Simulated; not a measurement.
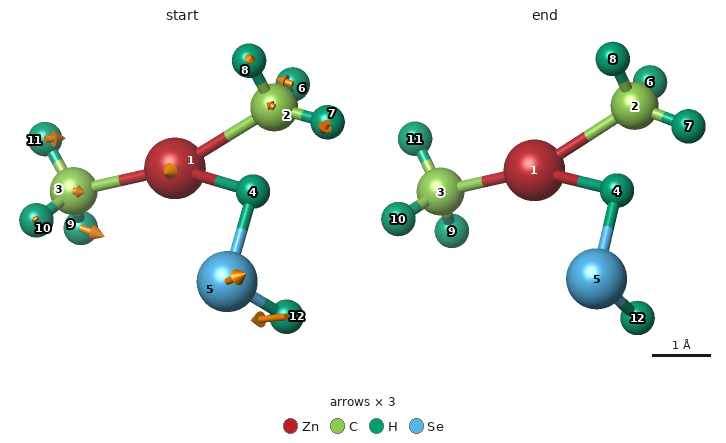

The structure of C₂H₈SeZn before (left) and after (right) a constrained relaxation, at one scale. The orange arrows give the displacements, 3 times their true length.

A ball-and-stick model, seen at a tilt.

The reaction that was planned forms Zn1–Se5, C2–H4 and breaks Zn1–C2, H4–Se5 (atoms numbered from 1 in input order).

These are results of an electronic-structure code, RKS PBE0-D4/def2-SVP, not measurements.

The input:
```yaml
crystal:
  periodic: [false, false, false]
  atoms:
    - {symbol: Zn, position_ang: [-0.376700, -0.276500, -0.047300]}
    - {symbol: C, position_ang: [-0.174000, 1.639100, 0.940100]}
    - {symbol: C, position_ang: [-1.099800, -2.068000, -0.609700]}
    - {symbol: H, position_ang: [1.174800, 0.924600, 0.313600]}
    - {symbol: Se, position_ang: [2.553300, 0.109500, -0.395400]}
    - {symbol: H, position_ang: [-1.112700, 2.065200, 0.573900]}
    - {symbol: H, position_ang: [0.523700, 2.474200, 0.908400]}
    - {symbol: H, position_ang: [-0.301300, 1.390200, 1.993400]}
    - {symbol: H, position_ang: [-1.350800, -2.080300, -1.665300]}
    - {symbol: H, position_ang: [-0.349900, -2.833100, -0.439400]}
    - {symbol: H, position_ang: [-1.990400, -2.336000, -0.051300]}
    - {symbol: H, position_ang: [2.503900, 0.990900, -1.521000]}
basis:
  gaussian: {orbitals: def2-SVP}
hamiltonian: {xc: pbe0, dispersion: d4}
relax: {f_tol: 0.04, max_steps: 150, escape_saddle: false, constraints: [{distance: [0, 4]}, {distance: [1, 3]}, {distance: [0, 1]}, {distance: [3, 4]}]}
```

Run as
```bash
dft run in.yaml --threads 4 --pin off --events-out ev --progress --plain --max-ram 41984MiB --backend cpu
```

### What changed between the two?

After 5 accepted moves (6 points after the start) the energy has fallen by 2.99 kcal/mol. The largest force component left free by the constraints goes from 1.1 to 0.02 eV/Å. The line search rejected the trial step at point 5 of the run, counted from 0. H12 moves most after the best rigid fit: 0.29 Å. By element the largest moves are H 0.29 Å, Se 0.17 Å, Zn 0.15 Å, C 0.07 Å. Among the contacts that change: Zn1–C3 2.012 → 1.943 Å, Zn1–H4 1.995 → 1.953 Å, Se5–H12 1.430 → 1.473 Å, C3–H10 1.085 → 1.101 Å. Bond angles that change, for instance: Zn1–C2–H7 136.5° → 129.4°, C2–Zn1–C3 161.6° → 156.9°, Zn1–C2–H8 103.2° → 105.5°.

Timing: the PBE0-D4/def2-SVP run behind this (12 atoms in its input) took 17 s of wall time on 4 threads of AMD EPYC 7R13. The host was shared, so the time is rough. The program was a development build.
